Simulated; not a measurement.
Geometry relaxation of C₂H₆OSi

The run: geometry relaxation of C₂H₆OSi. Method and program: RHF/def2-TZVP.

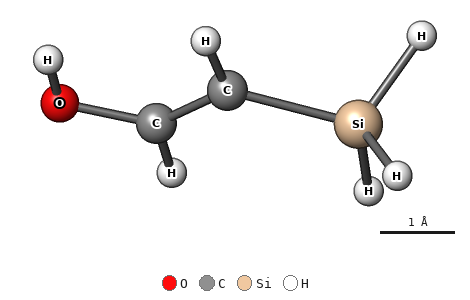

Fig. 1: The starting structure (ball-and-stick view, seen at a tilt).

Input file:
```yaml
crystal:
  periodic: [false, false, false]
  atoms:
    - { symbol: O, position_ang: [-0.968879, 2.185034, -0.800523] }
    - { symbol: C, position_ang: [-0.361163, 1.21015, -0.088703] }
    - { symbol: C, position_ang: [-0.183569, -0.085702, -0.445519] }
    - { symbol: Si, position_ang: [0.675273, -1.327416, 0.64663] }
    - { symbol: H, position_ang: [-1.270593, 1.803923, -1.649526] }
    - { symbol: H, position_ang: [-0.004781, 1.612941, 0.875801] }
    - { symbol: H, position_ang: [-0.571259, -0.40905, -1.430678] }
    - { symbol: H, position_ang: [-0.228582, -2.483086, 0.995496] }
    - { symbol: H, position_ang: [1.101789, -0.646003, 1.920737] }
    - { symbol: H, position_ang: [1.894865, -1.911892, -0.020815] }
basis:
  gaussian: { orbitals: def2-TZVP }
hamiltonian:
  xc: hf
output:
  forces: true
relax:
  f_tol: 0.003
  max_steps: 120
```

Machine: 1 thread of Arm Neoverse V2, 112 GiB of memory available, shared host.

Launch command:
```bash
dft run input.yaml --threads 1 --pin off --max-ram 2560MiB --backend cpu --events-out ev --progress --plain --runs-dir out
```

What the program printed:
```
The last accepted step is kept in [file] (removed where the run ends without a failure and the disk answers)
Engine: dft, aarch64-unknown-linux-gnu
Functional definition: HF
  exchange = exact_x
  correlation = 0
1220 factors; their error is unknown
mean field evaluation 1: about -12053.3247 eV, gradient 3.3e1 eV
mean field evaluation 2: about -12055.8173 eV, gradient 1.5e1 eV
mean field evaluation 4: about -12056.3047 eV, gradient 9.5e-1 eV
mean field evaluation 8: about -12056.5200 eV, gradient 6.5e-1 eV
mean field -12056.52045377 eV, -443.0689544730 hartree, gradient 2.4e-5 eV, S^2 0.000000; 0 other end points of the search recorded, 0 dependent functions left out
the calculation of the forces begins
reference -12056.52045377 eV, -443.0689544730 hartree; 20, 20 occupied and 146, 146 virtual orbitals, 1220 factors
relax step   1: F+E_penalty+E_count = -12056.52045377 eV  Δ(F+E_penalty+E_count) = +0.000e0 eV  max|allowed force component| = 1.589e0 eV/Å  Δτ_max = 0.0000 Å  (35 SCF iters, accepted)
these checks for a lower state are left out or cut short: starts, cluster_reference, orbital_swaps, neighbouring_geometries, increment
1220 factors; their error is unknown
mean field evaluation 16: about -12056.4100 eV, gradient 3.3e0 eV
mean field -12056.64645510 eV, -443.0735849363 hartree, gradient 1.9e-5 eV, S^2 0.000000; 0 other end points of the search recorded, 0 dependent functions left out
the calculation of the forces begins
reference -12056.64645510 eV, -443.0735849363 hartree; 20, 20 occupied and 146, 146 virtual orbitals, 1220 factors
relax step   2: F+E_penalty+E_count = -12056.64645510 eV  Δ(F+E_penalty+E_count) = -1.260e-1 eV  max|allowed force component| = 4.673e-1 eV/Å  Δτ_max = 0.0433 Å  (30 SCF iters, accepted)
these checks for a lower state are left out or cut short: starts, cluster_reference, orbital_swaps, neighbouring_geometries, increment
1220 factors; their error is unknown
mean field -12056.65269884 eV, -443.0738143898 hartree, gradient 1.9e-5 eV, S^2 0.000000; 0 other end points of the search recorded, 0 dependent functions left out
the calculation of the forces begins
reference -12056.65269884 eV, -443.0738143898 hartree; 20, 20 occupied and 146, 146 virtual orbitals, 1220 factors
relax step   3: F+E_penalty+E_count = -12056.65269884 eV  Δ(F+E_penalty+E_count) = -6.244e-3 eV  max|allowed force component| = 8.297e-2 eV/Å  Δτ_max = 0.0117 Å  (31 SCF iters, accepted)
these checks for a lower state are left out or cut short: starts, cluster_reference, orbital_swaps, neighbouring_geometries, increment
1220 factors; their error is unknown
mean field evaluation 32: about -12056.6531 eV, gradient 6.8e-3 eV
mean field -12056.65307624 eV, -443.0738282590 hartree, gradient 1.8e-5 eV, S^2 0.000000; 0 other end points of the search recorded, 0 dependent functions left out
the calculation of the forces begins
reference -12056.65307624 eV, -443.0738282590 hartree; 20, 20 occupied and 146, 146 virtual orbitals, 1220 factors
relax step   4: F+E_penalty+E_count = -12056.65307624 eV  Δ(F+E_penalty+E_count) = -3.774e-4 eV  max|allowed force component| = 3.419e-2 eV/Å  Δτ_max = 0.0040 Å  (32 SCF iters, accepted)
these checks for a lower state are left out or cut short: starts, cluster_reference, orbital_swaps, neighbouring_geometries, increment
1220 factors; their error is unknown
mean field -12056.65319791 eV, -443.0738327303 hartree, gradient 1.8e-5 eV, S^2 0.000000; 0 other end points of the search recorded, 0 dependent functions left out
the calculation of the forces begins
reference -12056.65319791 eV, -443.0738327303 hartree; 20, 20 occupied and 146, 146 virtual orbitals, 1220 factors
relax step   5: F+E_penalty+E_count = -12056.65319791 eV  Δ(F+E_penalty+E_count) = -1.217e-4 eV  max|allowed force component| = 2.444e-2 eV/Å  Δτ_max = 0.0046 Å  (32 SCF iters, accepted)
these checks for a lower state are left out or cut short: starts, cluster_reference, orbital_swaps, neighbouring_geometries, increment
1220 factors; their error is unknown
mean field -12056.65324794 eV, -443.0738345687 hartree, gradient 1.8e-5 eV, S^2 0.000000; 0 other end points of the search recorded, 0 dependent functions left out
the calculation of the forces begins
reference -12056.65324794 eV, -443.0738345687 hartree; 20, 20 occupied and 146, 146 virtual orbitals, 1220 factors
relax step   6: F+E_penalty+E_count = -12056.65324794 eV  Δ(F+E_penalty+E_count) = -5.003e-5 eV  max|allowed force component| = 3.897e-3 eV/Å  Δτ_max = 0.0016 Å  (32 SCF iters, accepted)
these checks for a lower state are left out or cut short: starts, cluster_reference, orbital_swaps, neighbouring_geometries, increment
1220 factors; their error is unknown
mean field -12056.65324963 eV, -443.0738346310 hartree, gradient 1.8e-5 eV, S^2 0.000000; 0 other end points of the search recorded, 0 dependent functions left out
the calculation of the forces begins
reference -12056.65324963 eV, -443.0738346310 hartree; 20, 20 occupied and 146, 146 virtual orbitals, 1220 factors
relax step   7: F+E_penalty+E_count = -12056.65324963 eV  Δ(F+E_penalty+E_count) = -1.693e-6 eV  max|allowed force component| = 1.170e-3 eV/Å  Δτ_max = 0.0004 Å  (32 SCF iters, accepted)
1220 factors; their error is unknown
mean field evaluation 64: about -12056.4376 eV, gradient 7.2e-2 eV
```

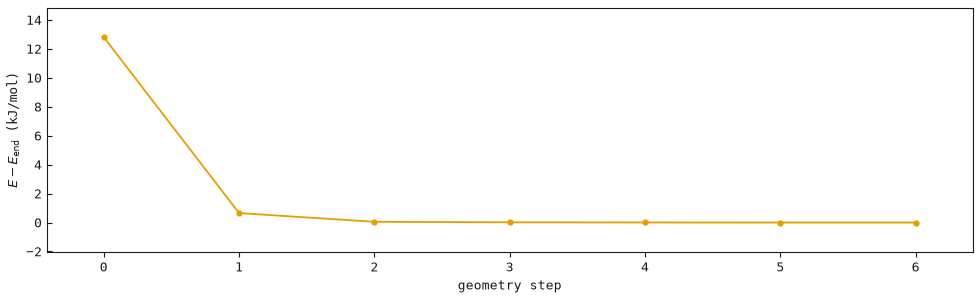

Fig. 2: Progress of the relaxation, step by step (the first geometry is step 0 here and step 1 in the log).

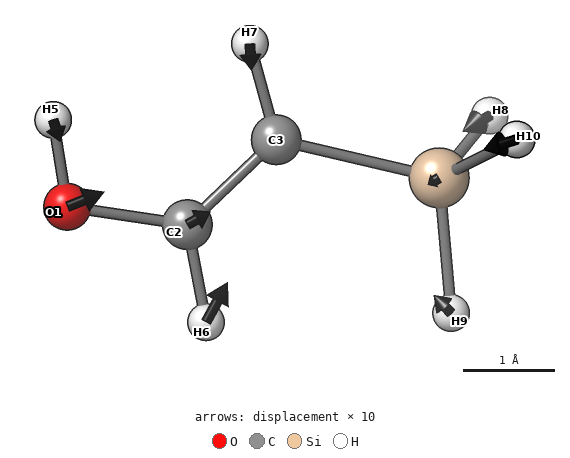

Fig. 3: The starting structure with the displacements as black arrows, magnified 10 times (ball-and-stick view, seen on its broad side). The two geometries are laid on each other by the best rigid fit. H6 moves most after the best rigid fit: 0.051 Å. By element the largest moves are H 0.051 Å, O 0.045 Å, C 0.030 Å, Si 0.015 Å. Distances before and after: O1–H5 0.978 → 0.944 Å, C2–C3 1.356 → 1.323 Å, C2–H6 1.104 → 1.074 Å, Si4–H10 1.508 → 1.479 Å. Among the angles that change: C2–O1–H5 108.3° → 111.0°. After 6 geometry steps the energy has fallen by 12.8 kJ/mol. The largest force component goes from 1.6 to 0.0012 eV/Å. (Atoms are counted from 1 in the order of the input.)

```
mean field -12056.65324963 eV, -443.0738346310 hartree, gradient 1.8e-5 eV, S^2 0.000000; 1 other end points of the search recorded, 0 dependent functions left out
the calculation of the forces begins
reference -12056.65324963 eV, -443.0738346310 hartree; 20, 20 occupied and 146, 146 virtual orbitals, 1220 factors
Total energy: -12056.65324963 eV, -443.0738346310 hartree
Atom 0 at    -0.953625     2.143015    -0.798225 Å, force     0.000096     0.000525     0.000732 eV/Å
Atom 1 at    -0.354189     1.181033    -0.089431 Å, force    -0.000130    -0.000561    -0.001170 eV/Å
Atom 2 at    -0.183576    -0.082614    -0.442539 Å, force     0.000124    -0.000607     0.000010 eV/Å
Atom 3 at     0.671470    -1.312904     0.647794 Å, force     0.000236    -0.000075     0.000302 eV/Å
Atom 4 at    -1.261589     1.810397    -1.625770 Å, force     0.000028     0.000100     0.000081 eV/Å
Atom 5 at    -0.007202     1.569088     0.850391 Å, force     0.000029    -0.000175     0.000356 eV/Å
Atom 6 at    -0.562351    -0.394389    -1.405880 Å, force    -0.000266     0.000359    -0.000370 eV/Å
Atom 7 at    -0.219880    -2.443184     0.985619 Å, force     0.000011    -0.000057     0.000154 eV/Å
Atom 8 at     1.089116    -0.640568     1.895817 Å, force    -0.000226     0.000639    -0.000201 eV/Å
Atom 9 at     1.864925    -1.880975    -0.014876 Å, force     0.000098    -0.000148     0.000108 eV/Å
Dipole moment:    -0.119161     0.016085    -0.239055 e Å
```

Trajectory as extended XYZ (Å, eV, eV/Å), 7 frames, from step=1 to step=7:
```
10
Properties=species:S:1:pos:R:3:forces:R:3 step=1 energy=-12056.52045
O    -0.9689    2.1850   -0.8005   -0.1607  -1.5886  -1.2642
C    -0.3612    1.2102   -0.0887    0.3128  -0.8209   0.2083
C    -0.1836   -0.0857   -0.4455   -0.4678   1.4367  -0.1746
Si    0.6753   -1.3274    0.6466    0.1735  -0.1725   0.2667
H    -1.2706    1.8039   -1.6495    0.4786   0.8556   1.4981
H    -0.0048    1.6129    0.8758   -0.3230  -0.4530  -0.9202
H    -0.5713   -0.4091   -1.4307    0.2883   0.3130   0.7753
H    -0.2286   -2.4831    0.9955    0.3064   0.4347  -0.1503
H     1.1018   -0.6460    1.9207   -0.1518  -0.2371  -0.4522
H     1.8949   -1.9119   -0.0208   -0.4563   0.2321   0.2131
10
Properties=species:S:1:pos:R:3:forces:R:3 step=2 energy=-12056.64646
O    -0.9567    2.1509   -0.7992   -0.0216  -0.4673  -0.3043
C    -0.3553    1.1855   -0.0884    0.0718  -0.0065   0.1256
C    -0.1837   -0.0822   -0.4428   -0.1081   0.2244  -0.0889
Si    0.6728   -1.3124    0.6503    0.0023  -0.0496  -0.0199
H    -1.2575    1.7941   -1.6281    0.0865   0.2700   0.3352
H    -0.0044    1.5737    0.8575   -0.0876  -0.0788  -0.2204
H    -0.5669   -0.3930   -1.4119    0.0891   0.0462   0.2056
H    -0.2253   -2.4453    0.9822    0.0682   0.0697  -0.0047
H     1.0929   -0.6410    1.9037   -0.0307  -0.0422  -0.0876
H     1.8673   -1.8814   -0.0205   -0.0699   0.0341   0.0594
10
Properties=species:S:1:pos:R:3:forces:R:3 step=3 energy=-12056.65270
O    -0.9551    2.1447   -0.7993    0.0539  -0.0830   0.0452
C    -0.3534    1.1835   -0.0893   -0.0278   0.0515   0.0279
C    -0.1840   -0.0799   -0.4419    0.0132  -0.0412  -0.0179
Si    0.6704   -1.3136    0.6456    0.0060   0.0192   0.0188
H    -1.2585    1.8010   -1.6233   -0.0397   0.0398  -0.0599
H    -0.0073    1.5702    0.8509    0.0083   0.0178   0.0112
H    -0.5629   -0.3901   -1.4054   -0.0073  -0.0077  -0.0147
H    -0.2195   -2.4436    0.9864   -0.0100  -0.0031  -0.0114
H     1.0880   -0.6419    1.8931    0.0047   0.0090   0.0154
H     1.8653   -1.8813   -0.0140   -0.0013  -0.0022  -0.0147
10
Properties=species:S:1:pos:R:3:forces:R:3 step=4 energy=-12056.65308
O    -0.9538    2.1430   -0.7988    0.0081  -0.0342   0.0242
C    -0.3557    1.1812   -0.0879    0.0276   0.0321  -0.0197
C    -0.1839   -0.0817   -0.4419   -0.0026  -0.0160   0.0121
Si    0.6715   -1.3122    0.6478   -0.0086   0.0022  -0.0096
H    -1.2587    1.8047   -1.6249   -0.0193   0.0213  -0.0257
H    -0.0059    1.5694    0.8504   -0.0103   0.0073   0.0178
H    -0.5628   -0.3929   -1.4051   -0.0030  -0.0054  -0.0091
H    -0.2203   -2.4422    0.9836   -0.0021  -0.0061   0.0064
H     1.0888   -0.6402    1.8958    0.0022   0.0004   0.0036
H     1.8639   -1.8800   -0.0161    0.0079  -0.0016   0.0001
10
Properties=species:S:1:pos:R:3:forces:R:3 step=5 energy=-12056.65320
O    -0.9534    2.1425   -0.7984    0.0018  -0.0005  -0.0087
C    -0.3529    1.1813   -0.0895   -0.0244  -0.0103   0.0007
C    -0.1831   -0.0825   -0.4426    0.0045   0.0073   0.0106
Si    0.6717   -1.3122    0.6485   -0.0034  -0.0036  -0.0135
H    -1.2610    1.8086   -1.6257    0.0021   0.0079   0.0068
H    -0.0081    1.5687    0.8513    0.0100   0.0041  -0.0041
H    -0.5629   -0.3947   -1.4053    0.0038   0.0008  -0.0016
H    -0.2206   -2.4423    0.9842    0.0013  -0.0017   0.0067
H     1.0896   -0.6401    1.8967   -0.0009  -0.0020  -0.0029
H     1.8639   -1.8802   -0.0163    0.0053  -0.0020   0.0060
10
Properties=species:S:1:pos:R:3:forces:R:3 step=6 energy=-12056.65325
O    -0.9537    2.1430   -0.7984   -0.0004  -0.0004  -0.0019
C    -0.3541    1.1812   -0.0893   -0.0018  -0.0039  -0.0036
C    -0.1836   -0.0825   -0.4424    0.0025   0.0018   0.0019
Si    0.6715   -1.3129    0.6478   -0.0002  -0.0001   0.0001
H    -1.2616    1.8100   -1.6258    0.0012   0.0020   0.0035
H    -0.0072    1.5694    0.8504   -0.0002  -0.0003  -0.0001
H    -0.5622   -0.3944   -1.4058   -0.0013   0.0009  -0.0003
H    -0.2200   -2.4431    0.9854    0.0004  -0.0003   0.0006
H     1.0892   -0.6408    1.8960   -0.0004   0.0006  -0.0004
H     1.8648   -1.8809   -0.0151    0.0002  -0.0003   0.0003
10
Properties=species:S:1:pos:R:3:forces:R:3 step=7 energy=-12056.65325
O    -0.9536    2.1430   -0.7982    0.0001   0.0005   0.0007
C    -0.3542    1.1810   -0.0894   -0.0001  -0.0006  -0.0012
C    -0.1836   -0.0826   -0.4425    0.0001  -0.0006   0.0000
Si    0.6715   -1.3129    0.6478    0.0002  -0.0001   0.0003
H    -1.2616    1.8104   -1.6258    0.0000   0.0001   0.0001
H    -0.0072    1.5691    0.8504    0.0000  -0.0002   0.0004
H    -0.5624   -0.3944   -1.4059   -0.0003   0.0004  -0.0004
H    -0.2199   -2.4432    0.9856    0.0000  -0.0001   0.0002
H     1.0891   -0.6406    1.8958   -0.0002   0.0006  -0.0002
H     1.8649   -1.8810   -0.0149    0.0001  -0.0001   0.0001
```

Summary:

- outcome: converged
- total energy: −12056.6532 eV
- mean-field energy: −12056.6532 eV
- largest force (length of the vector) at the end: 0.001 eV/Å
- wall time: 31 s
- peak memory: 0.32 GiB
